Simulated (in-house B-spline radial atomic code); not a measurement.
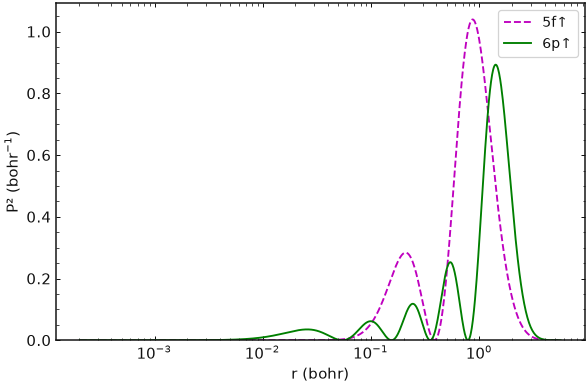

The californium ion Cf³⁺; electrons: [Rn] 5f9 (high spin). Level of theory: scalar-relativistic (spin-free one-electron X2C) exchange-only LDA (Slater), spin-polarised, spherical fractional occupations, Fermi nucleus, basis-set limit. Computed with an in-house B-spline radial code. Radial functions and radii carry no picture-change correction.

```
Z = 98
electrons = 95.0
configuration = [Rn] 5f9
hamiltonian = x2c
method = lda,
spin_polarised = True
nucleus = fermi
rms_radius = 5.843482606682491
mass_number = 251
atomic_mass = 251.079587171
speed_of_light = 137.035999084
```

The run was one of a batch (task.json lists them), launched with:
```bash
python run_scf.py task.json out
```

The plot shows the radial probability densities P² of 6p up and 5f up.

### What does the plot show?

5f up: outer maximum at 0.868 bohr, ⟨r⟩ = 1.12 bohr, 1 node, eigenvalue −32.6 eV; 6p up: outer maximum at 1.42 bohr, ⟨r⟩ = 1.59 bohr, 4 nodes, eigenvalue −51.4 eV.

Run time: the calculation behind this took 0.39 s of wall time on one thread (processor not recorded).
